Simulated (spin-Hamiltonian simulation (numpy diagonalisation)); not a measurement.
# EPR of a spin-3/2 vacancy as the crystal turns

Each point is a computed resonance of a vacancy with spin 3/2 at 94 GHz for one direction of the field in the zy plane; larger points absorb more strongly. Spin S = 3/2; g = 2.0036; D = 14.9 MHz. Nuclei are left out.

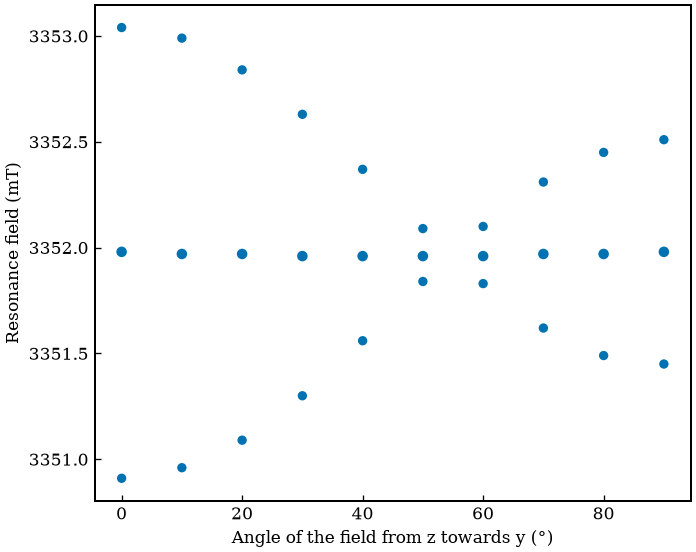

A spin of 3/2 has three allowed transitions in a strong field. With the field along z the lines run from 3350.9 to 3353.0 mT. Among the angles drawn the pattern is narrowest at 50°, near the magic angle of 54.7° at which 3 cos²θ − 1, and with it the first-order shift by D, vanishes.
